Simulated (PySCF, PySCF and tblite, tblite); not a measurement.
# C₆H₇FOS: a path driven as ring inversion, and NMR exchange, part 3 of 4

PySCF and tblite. Atoms count from 0.

## 16. The path in numbers

What the job is given:

```
{"job": {"smiles": "F/C1=C/O/C=C\\CCS1", "charge": 0, "mult": 1, "motion": "ring", "what": "8-membered ring", "atoms": [1, 2, 3, 4, 5, 6, 7, 8], "ring": [1, 2, 3, 4, 5, 6, 7, 8], "study": "path", "level": {"kind": "nmr", "xc": "PBE", "basis": "pcSseg-1", "solvent": "chloroform"}, "fields": [60, 500, 800], "first": 4, "seed": 760, "kind": "path"}, "charge": 0, "multiplicity": 1}
F      2.553079    -1.597550     0.498590
C      1.702478    -0.702621    -0.067025
C      1.838671     0.570242     0.306793
O      1.200946     1.678520    -0.108613
C     -0.039991     1.693492    -0.688884
C     -1.120312     0.995582    -0.362501
C     -1.169153    -0.129394     0.623776
C     -0.927404    -1.463586    -0.081902
S      0.537555    -1.406939    -1.187551
H      2.633893     0.817773     1.002181
H     -0.089854     2.489505    -1.420015
H     -2.024786     1.194082    -0.915491
H     -0.421034     0.016526     1.405699
H     -2.150563    -0.165547     1.100473
H     -1.751145    -1.709032    -0.749744
H     -0.779978    -2.272110     0.632803
```

Output:

```text
stationary points (kcal/mol above the start)
  n  kind          group   xTB      DFT    lowest mode
  0  minimum      C1       0.00     0.00      82.3
  1  saddle       C1       5.68     5.03    -101.6
  2  intermediate C1       4.54     1.83      64.8
  3  saddle       C1       6.36     3.63     -47.1
  4  intermediate C1       5.82     3.03      74.1
  5  saddle       C1       6.95     4.35     -94.9
  6  minimum      C1       0.00     0.00      82.4

GFN2-xTB energies: T/K, barrier G, reaction G (kcal/mol), k forward, k back (1/s)
 150.00     6.60     0.00   1.36e+03   1.36e+03
 200.00     6.66     0.00   3.56e+05   3.56e+05
 250.00     6.75     0.00   9.79e+06    9.8e+06
 298.15     6.84     0.00   8.24e+07   8.25e+07
 350.00     6.96     0.00   4.22e+08   4.22e+08
 400.00     7.10     0.00   1.36e+09   1.36e+09
 500.00     7.39     0.00   6.99e+09   6.99e+09

PBE/pcSseg-1 + D3(BJ), IEF-PCM chloroform energies: T/K, barrier G, reaction G (kcal/mol), k forward, k back (1/s)
 150.00     4.72     0.00   7.53e+05   7.54e+05
 200.00     4.78     0.00   4.21e+07   4.21e+07
 250.00     4.85     0.00   4.64e+08   4.64e+08
 298.15     4.93     0.00   2.16e+09   2.16e+09
 350.00     5.03     0.00   6.98e+09   6.99e+09
 400.00     5.14     0.00   1.61e+10   1.62e+10
 500.00     5.38     0.00   5.18e+10   5.18e+10
```

Barriers by level (kcal/mol; entropies in cal/(mol K)). Zero-point and thermal terms come from xTB in every row. ΔG‡ leaves symmetry out; the rate counts equivalent paths (a factor of 2) and all 3 saddles; effective ΔG‡, where given, is the barrier that would give that rate by Eyring's equation alone:

| level | ΔE‡ | with zero-point | ΔH‡ | ΔS‡ | ΔG‡ (298 K) | ΔE of reaction | k at 298 K (1/s) | effective ΔG‡ |
| --- | --- | --- | --- | --- | --- | --- | --- | --- |
| GFN2-xTB | 6.95 | 6.56 | 6.21 | -2.1 | 6.84 | 0.00 | 8.2e+07 | 6.65 |
| PBE/pcSseg-1 + D3(BJ), IEF-PCM chloroform | 5.03 | 4.64 | 4.30 | -2.1 | 4.93 | 0.00 | 2.2e+09 | 4.72 |

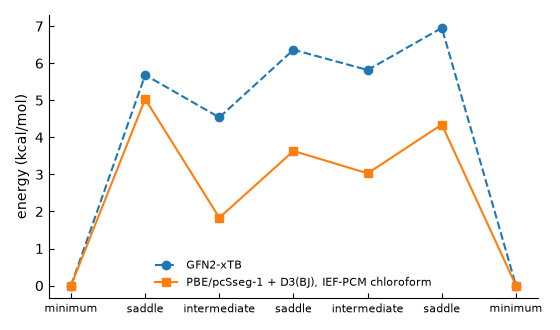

The xTB stationary points, at both levels.

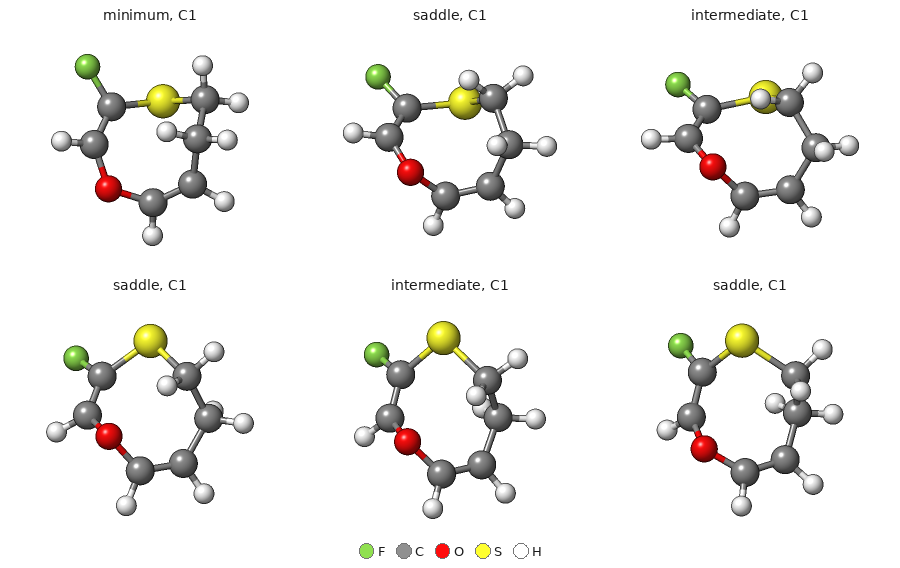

The stationary points in order.

Sites that the driver pairs across this motion, and where their lines would merge (no couplings; faster rotations or exchange between molecules can average them sooner):

| nucleus | sites: shielding (ppm) | proton frequency (MHz) | spread (Hz) | coalescence (K) | lines at 298 K |
| --- | --- | --- | --- | --- | --- |
| 1H | H14: 30.04; H15: 28.91 | 60 | 67 | 98 | 1 |
| 1H | H14: 30.04; H15: 28.91 | 500 | 562 | 107 | 1 |
| 1H | H14: 30.04; H15: 28.91 | 800 | 899 | 110 | 1 |
| 1H | H12: 28.61; H13: 28.89 | 60 | 17 | 93 | 1 |
| 1H | H12: 28.61; H13: 28.89 | 500 | 139 | 101 | 1 |
| 1H | H12: 28.61; H13: 28.89 | 800 | 223 | 103 | 1 |

## 17. Shieldings, start: BHandHLYP/pcSseg-1 in chloroform

What the job is given:

```
{"job": {"kind": "nmr", "xc": "BHandHLYP", "basis": "pcSseg-1", "solvent": "chloroform", "pop": false}, "charge": 0, "multiplicity": 1}
F      2.553079    -1.597550     0.498590
C      1.702478    -0.702621    -0.067025
C      1.838671     0.570242     0.306793
O      1.200946     1.678520    -0.108613
C     -0.039991     1.693492    -0.688884
C     -1.120312     0.995582    -0.362501
C     -1.169153    -0.129394     0.623776
C     -0.927404    -1.463586    -0.081902
S      0.537555    -1.406939    -1.187551
H      2.633893     0.817773     1.002181
H     -0.089854     2.489505    -1.420015
H     -2.024786     1.194082    -0.915491
H     -0.421034     0.016526     1.405699
H     -2.150563    -0.165547     1.100473
H     -1.751145    -1.709032    -0.749744
H     -0.779978    -2.272110     0.632803
```

Output:

```text
coarse grid: 14656 points
cycle   1  E = -805.6044389828  dE =  1.795e+00  |g| = 6.352e-01  |ddm| = 3.768e+00
cycle   2  E = -805.6086810783  dE = -4.242e-03  |g| = 6.765e-01  |ddm| = 8.365e-01
cycle   3  E = -805.6855990663  dE = -7.692e-02  |g| = 7.214e-02  |ddm| = 4.687e-01
cycle   4  E = -805.6864747703  dE = -8.757e-04  |g| = 3.911e-02  |ddm| = 8.445e-02
cycle   5  E = -805.6868229732  dE = -3.482e-04  |g| = 9.426e-03  |ddm| = 3.865e-02
cycle   6  E = -805.6868427828  dE = -1.981e-05  |g| = 2.515e-03  |ddm| = 1.026e-02
cycle   7  E = -805.6868441991  dE = -1.416e-06  |g| = 6.956e-04  |ddm| = 2.584e-03
final grid: 139416 points
cycle   8  E = -805.7441478629  dE = -2.816e-05  |g| = 3.753e-03  |ddm| = 2.071e-02
cycle   9  E = -805.7441481520  dE = -2.891e-07  |g| = 3.832e-03  |ddm| = 5.696e-03
cycle  10  E = -805.7441506756  dE = -2.524e-06  |g| = 4.120e-04  |ddm| = 2.608e-03
cycle  11  E = -805.7441507033  dE = -2.769e-08  |g| = 1.650e-04  |ddm| = 4.499e-04
cycle  12  E = -805.7441507096  dE = -6.298e-09  |g| = 7.155e-05  |ddm| = 2.089e-04
cycle  13  E = -805.7441507107  dE = -1.055e-09  |g| = 1.498e-05  |ddm| = 7.121e-05
cycle  14  E = -805.7441507107  dE = -7.140e-11  |g| = 5.606e-06  |ddm| = 2.184e-05
converged SCF energy = -805.7441507107

GIAO shielding tensors (ppm)
atom      isotropic    diamagn.    paramagn.     s11        s22        s33       span
  0 F      339.491     475.968    -136.477    282.694    327.232    408.547    125.853
  1 C       36.827     256.231    -219.404    -24.950     62.097     73.334     98.285
  2 C       33.801     249.226    -215.425    -69.366     63.057    107.712    177.078
  3 O      205.629     395.185    -189.556    139.037    206.433    271.416    132.379
  4 C       34.003     248.317    -214.314    -79.575     77.067    104.517    184.092
  5 C       70.158     257.664    -187.506    -27.548     83.051    154.971    182.519
  6 C      161.748     246.948     -85.200    138.383    167.996    178.864     40.481
  7 C      164.309     247.858     -83.549    155.240    164.472    173.214     17.974
  8 S      503.930    1055.960    -552.030    375.734    404.216    731.839    356.105
  9 H       24.155      28.298      -4.143     21.291     24.038     27.135      5.843
 10 H       25.209      28.905      -3.696     21.886     25.549     28.191      6.305
 11 H       27.165      31.265      -4.099     24.063     27.457     29.977      5.914
 12 H       29.052      31.566      -2.515     25.533     28.281     33.341      7.807
 13 H       29.334      29.425      -0.091     23.950     26.695     37.357     13.408
 14 H       30.138      30.007       0.131     25.001     26.977     38.436     13.435
 15 H       29.073      29.621      -0.548     23.077     27.434     36.707     13.630
```

It took 36 s on 1 thread of Arm Neoverse V1, shared host; peak memory 1 GiB.

In short: HOMO -7.34 eV, LUMO 0.71 eV; dipole 3.45 D.

## 18. Single-point energy, saddle of leg 3: BHandHLYP/pcSseg-1 in chloroform

What the job is given:

```
{"job": {"kind": "sp", "xc": "BHandHLYP", "basis": "pcSseg-1", "solvent": "chloroform", "pop": false}, "charge": 0, "multiplicity": 1}
F      2.193259    -1.852644    -1.359968
C      1.624882    -1.059826    -0.427109
C      1.780537     0.254581    -0.571859
O      1.441209     1.226395     0.324606
C      0.186751     1.764662     0.354580
C     -0.980011     1.214678     0.044308
C     -1.243420    -0.218177    -0.323292
C     -0.902899    -1.149276     0.842012
S      0.748147    -1.971660     0.789042
H      2.313862     0.615497    -1.447432
H      0.241903     2.783326     0.716583
H     -1.850089     1.842394     0.156139
H     -2.307141    -0.328863    -0.538995
H     -0.700946    -0.514345    -1.223575
H     -1.589558    -1.994555     0.875971
H     -0.956487    -0.612189     1.788988
```

Output:

```text
coarse grid: 14656 points
cycle   1  E = -805.5970587103  dE =  1.770e+00  |g| = 6.417e-01  |ddm| = 3.774e+00
cycle   2  E = -805.6035355543  dE = -6.477e-03  |g| = 6.727e-01  |ddm| = 8.493e-01
cycle   3  E = -805.6798364300  dE = -7.630e-02  |g| = 7.019e-02  |ddm| = 4.814e-01
cycle   4  E = -805.6806636210  dE = -8.272e-04  |g| = 3.509e-02  |ddm| = 7.754e-02
cycle   5  E = -805.6809519839  dE = -2.884e-04  |g| = 9.808e-03  |ddm| = 3.591e-02
cycle   6  E = -805.6809739718  dE = -2.199e-05  |g| = 2.395e-03  |ddm| = 1.003e-02
cycle   7  E = -805.6809751347  dE = -1.163e-06  |g| = 6.277e-04  |ddm| = 2.528e-03
final grid: 139416 points
cycle   8  E = -805.7381891825  dE = -2.817e-05  |g| = 3.663e-03  |ddm| = 2.183e-02
cycle   9  E = -805.7381894967  dE = -3.141e-07  |g| = 3.751e-03  |ddm| = 5.838e-03
cycle  10  E = -805.7381919369  dE = -2.440e-06  |g| = 3.535e-04  |ddm| = 2.567e-03
cycle  11  E = -805.7381919586  dE = -2.168e-08  |g| = 1.339e-04  |ddm| = 4.207e-04
cycle  12  E = -805.7381919631  dE = -4.549e-09  |g| = 4.362e-05  |ddm| = 1.902e-04
cycle  13  E = -805.7381919635  dE = -4.293e-10  |g| = 1.341e-05  |ddm| = 5.097e-05
converged SCF energy = -805.7381919635
```

It took 14 s on 1 thread of Arm Neoverse V1, shared host; peak memory 0.71 GiB.

In short: HOMO -7.73 eV, LUMO 0.74 eV; dipole 3.94 D.

Single-point energy, saddle of leg 1: BHandHLYP/pcSseg-1 in chloroform:

What the job is given:

```
{"job": {"kind": "sp", "xc": "BHandHLYP", "basis": "pcSseg-1", "solvent": "chloroform", "pop": false}, "charge": 0, "multiplicity": 1}
F      2.885171    -1.493895    -0.589506
C      1.788178    -0.717568    -0.426369
C      1.923022     0.388354     0.306148
O      0.992021     1.335127     0.567257
C      0.039597     1.609995    -0.401590
C     -1.160512     1.057609    -0.452225
C     -1.609669    -0.057100     0.443863
C     -0.785885    -1.348852     0.268822
S      0.338158    -1.375215    -1.183881
H      2.863353     0.579797     0.808830
H      0.348326     2.380146    -1.099320
H     -1.843928     1.391162    -1.216359
H     -1.519032     0.265906     1.483605
H     -2.659155    -0.268822     0.243741
H     -1.442089    -2.202967     0.111660
H     -0.157556    -1.543676     1.135325
```

Output:

```text
coarse grid: 14656 points
cycle   1  E = -805.5959602918  dE =  1.764e+00  |g| = 6.429e-01  |ddm| = 3.779e+00
cycle   2  E = -805.5961971868  dE = -2.369e-04  |g| = 6.965e-01  |ddm| = 8.616e-01
cycle   3  E = -805.6786367093  dE = -8.244e-02  |g| = 6.916e-02  |ddm| = 5.012e-01
cycle   4  E = -805.6795092645  dE = -8.726e-04  |g| = 3.482e-02  |ddm| = 8.173e-02
cycle   5  E = -805.6797788392  dE = -2.696e-04  |g| = 9.697e-03  |ddm| = 3.619e-02
cycle   6  E = -805.6798003636  dE = -2.152e-05  |g| = 1.888e-03  |ddm| = 1.024e-02
cycle   7  E = -805.6798012861  dE = -9.225e-07  |g| = 7.717e-04  |ddm| = 2.496e-03
final grid: 139416 points
cycle   8  E = -805.7370181711  dE = -2.248e-05  |g| = 3.722e-03  |ddm| = 1.537e-02
cycle   9  E = -805.7370184028  dE = -2.316e-07  |g| = 3.794e-03  |ddm| = 5.503e-03
cycle  10  E = -805.7370208310  dE = -2.428e-06  |g| = 3.328e-04  |ddm| = 2.610e-03
cycle  11  E = -805.7370208483  dE = -1.732e-08  |g| = 1.388e-04  |ddm| = 3.488e-04
cycle  12  E = -805.7370208526  dE = -4.285e-09  |g| = 3.993e-05  |ddm| = 1.613e-04
cycle  13  E = -805.7370208529  dE = -3.499e-10  |g| = 1.371e-05  |ddm| = 4.648e-05
converged SCF energy = -805.7370208529
```

It took 14 s on 1 thread of Arm Neoverse V1, shared host; peak memory 0.71 GiB.

Key values: HOMO -7.42 eV, LUMO 1.03 eV; dipole 3.07 D.

## 19. Single-point energy, minimum 1: BHandHLYP/pcSseg-1 in chloroform

What the job is given:

```
{"job": {"kind": "sp", "xc": "BHandHLYP", "basis": "pcSseg-1", "solvent": "chloroform", "pop": false}, "charge": 0, "multiplicity": 1}
F      2.871986    -1.475537    -0.991234
C      1.789554    -0.811384    -0.539394
C      1.986401     0.290284     0.186072
O      1.001241     1.095199     0.684786
C      0.075717     1.576001    -0.228317
C     -1.151968     1.111872    -0.390540
C     -1.744072    -0.103013     0.257334
C     -0.737237    -1.221104     0.501219
S      0.273877    -1.580932    -0.991208
H      2.991396     0.573440     0.474245
H      0.431629     2.431736    -0.793576
H     -1.796357     1.642786    -1.074559
H     -2.194142     0.172591     1.216318
H     -2.541760    -0.477357    -0.387298
H     -1.255658    -2.152360     0.727127
H     -0.049505    -0.989747     1.309765
```

Output:

```text
coarse grid: 14656 points
cycle   1  E = -805.6012715154  dE =  1.770e+00  |g| = 6.485e-01  |ddm| = 3.774e+00
cycle   2  E = -805.6025941832  dE = -1.323e-03  |g| = 6.965e-01  |ddm| = 8.719e-01
cycle   3  E = -805.6856401877  dE = -8.305e-02  |g| = 6.665e-02  |ddm| = 5.064e-01
cycle   4  E = -805.6864823484  dE = -8.422e-04  |g| = 3.020e-02  |ddm| = 7.587e-02
cycle   5  E = -805.6866851288  dE = -2.028e-04  |g| = 1.014e-02  |ddm| = 3.257e-02
cycle   6  E = -805.6867091256  dE = -2.400e-05  |g| = 1.696e-03  |ddm| = 1.002e-02
cycle   7  E = -805.6867098780  dE = -7.524e-07  |g| = 7.007e-04  |ddm| = 2.321e-03
final grid: 139416 points
cycle   8  E = -805.7437816199  dE = -2.165e-05  |g| = 3.671e-03  |ddm| = 1.443e-02
cycle   9  E = -805.7437819174  dE = -2.975e-07  |g| = 3.706e-03  |ddm| = 5.440e-03
cycle  10  E = -805.7437843388  dE = -2.421e-06  |g| = 3.406e-04  |ddm| = 2.599e-03
cycle  11  E = -805.7437843571  dE = -1.833e-08  |g| = 1.293e-04  |ddm| = 3.504e-04
cycle  12  E = -805.7437843609  dE = -3.830e-09  |g| = 3.669e-05  |ddm| = 1.581e-04
cycle  13  E = -805.7437843612  dE = -3.038e-10  |g| = 1.193e-05  |ddm| = 4.586e-05
converged SCF energy = -805.7437843612
```

Wall time 14 s (1 thread of Arm Neoverse V1, shared host); peak memory 0.71 GiB.

In short: HOMO -7.43 eV, LUMO 1.12 eV; dipole 3.04 D.

Single-point energy, saddle of leg 2: BHandHLYP/pcSseg-1 in chloroform:

What the job is given:

```
{"job": {"kind": "sp", "xc": "BHandHLYP", "basis": "pcSseg-1", "solvent": "chloroform", "pop": false}, "charge": 0, "multiplicity": 1}
F      2.585466    -1.572654    -1.388797
C      1.710379    -1.015833    -0.530499
C      1.917231     0.248668    -0.169308
O      1.150434     0.931919     0.743006
C      0.125800     1.679386     0.178250
C     -1.045220     1.195504    -0.201777
C     -1.550754    -0.213197    -0.124479
C     -0.780039    -1.159305     0.794200
S      0.478409    -2.171337    -0.060108
H      2.740826     0.796925    -0.617439
H      0.355583     2.735765     0.085245
H     -1.754931     1.897537    -0.615769
H     -2.585210    -0.163245     0.228740
H     -1.587197    -0.634139    -1.134991
H     -1.452494    -1.919633     1.192422
H     -0.308284    -0.636361     1.621302
```

Output:

```text
coarse grid: 14656 points
cycle   1  E = -805.6011699515  dE =  1.761e+00  |g| = 6.470e-01  |ddm| = 3.783e+00
cycle   2  E = -805.6067362223  dE = -5.566e-03  |g| = 6.796e-01  |ddm| = 8.603e-01
cycle   3  E = -805.6851552035  dE = -7.842e-02  |g| = 6.610e-02  |ddm| = 4.865e-01
cycle   4  E = -805.6859651754  dE = -8.100e-04  |g| = 2.836e-02  |ddm| = 7.270e-02
cycle   5  E = -805.6861440148  dE = -1.788e-04  |g| = 1.035e-02  |ddm| = 3.068e-02
cycle   6  E = -805.6861697179  dE = -2.570e-05  |g| = 1.623e-03  |ddm| = 9.631e-03
cycle   7  E = -805.6861703833  dE = -6.654e-07  |g| = 6.446e-04  |ddm| = 2.176e-03
final grid: 139416 points
cycle   8  E = -805.7430894874  dE = -2.198e-05  |g| = 3.665e-03  |ddm| = 1.550e-02
cycle   9  E = -805.7430896948  dE = -2.074e-07  |g| = 3.766e-03  |ddm| = 5.456e-03
cycle  10  E = -805.7430921627  dE = -2.468e-06  |g| = 3.131e-04  |ddm| = 2.558e-03
cycle  11  E = -805.7430921787  dE = -1.601e-08  |g| = 1.219e-04  |ddm| = 3.355e-04
cycle  12  E = -805.7430921822  dE = -3.479e-09  |g| = 2.245e-05  |ddm| = 1.385e-04
cycle  13  E = -805.7430921823  dE = -1.355e-10  |g| = 5.742e-06  |ddm| = 3.036e-05
converged SCF energy = -805.7430921823
```

It took 14 s on 1 thread of Arm Neoverse V1, shared host; peak memory 0.72 GiB.

In short: HOMO -7.41 eV, LUMO 1.25 eV; dipole 3.84 D.

## 20. Single-point energy, minimum 2: BHandHLYP/pcSseg-1 in chloroform

What the job is given:

```
{"job": {"kind": "sp", "xc": "BHandHLYP", "basis": "pcSseg-1", "solvent": "chloroform", "pop": false}, "charge": 0, "multiplicity": 1}
F      2.307737    -1.696374    -1.492954
C      1.611359    -1.086177    -0.514889
C      1.763618     0.229127    -0.370073
O      1.241974     0.972600     0.656402
C      0.122518     1.722228     0.350203
C     -1.025888     1.228404    -0.091233
C     -1.327351    -0.228073    -0.295946
C     -0.793537    -1.101398     0.847638
S      0.590378    -2.199291     0.372929
H      2.367563     0.770746    -1.092738
H      0.254921     2.777545     0.553887
H     -1.828322     1.921182    -0.289326
H     -2.409532    -0.349622    -0.359182
H     -0.913103    -0.569825    -1.249695
H     -1.551852    -1.804395     1.190329
H     -0.470913    -0.497083     1.693399
```

Output:

```text
coarse grid: 14656 points
cycle   1  E = -805.6005543334  dE =  1.771e+00  |g| = 6.429e-01  |ddm| = 3.771e+00
cycle   2  E = -805.6064319689  dE = -5.878e-03  |g| = 6.749e-01  |ddm| = 8.517e-01
cycle   3  E = -805.6835439352  dE = -7.711e-02  |g| = 6.746e-02  |ddm| = 4.787e-01
cycle   4  E = -805.6843591263  dE = -8.152e-04  |g| = 3.051e-02  |ddm| = 7.421e-02
cycle   5  E = -805.6845713002  dE = -2.122e-04  |g| = 1.026e-02  |ddm| = 3.265e-02
cycle   6  E = -805.6845964099  dE = -2.511e-05  |g| = 1.796e-03  |ddm| = 9.892e-03
cycle   7  E = -805.6845971687  dE = -7.589e-07  |g| = 6.826e-04  |ddm| = 2.303e-03
final grid: 139416 points
cycle   8  E = -805.7421488389  dE = -2.470e-05  |g| = 3.708e-03  |ddm| = 1.872e-02
cycle   9  E = -805.7421491038  dE = -2.649e-07  |g| = 3.770e-03  |ddm| = 5.465e-03
cycle  10  E = -805.7421515567  dE = -2.453e-06  |g| = 3.502e-04  |ddm| = 2.566e-03
cycle  11  E = -805.7421515772  dE = -2.043e-08  |g| = 1.207e-04  |ddm| = 3.841e-04
cycle  12  E = -805.7421515809  dE = -3.692e-09  |g| = 3.407e-05  |ddm| = 1.551e-04
cycle  13  E = -805.7421515812  dE = -2.983e-10  |g| = 1.030e-05  |ddm| = 4.409e-05
converged SCF energy = -805.7421515812
```

Run time: 14 s. Hardware: 1 thread of Arm Neoverse V1, shared host; peak memory 0.71 GiB.

In short: HOMO -7.54 eV, LUMO 1.17 eV; dipole 4.01 D.

(Continued in part 4 of 4.)
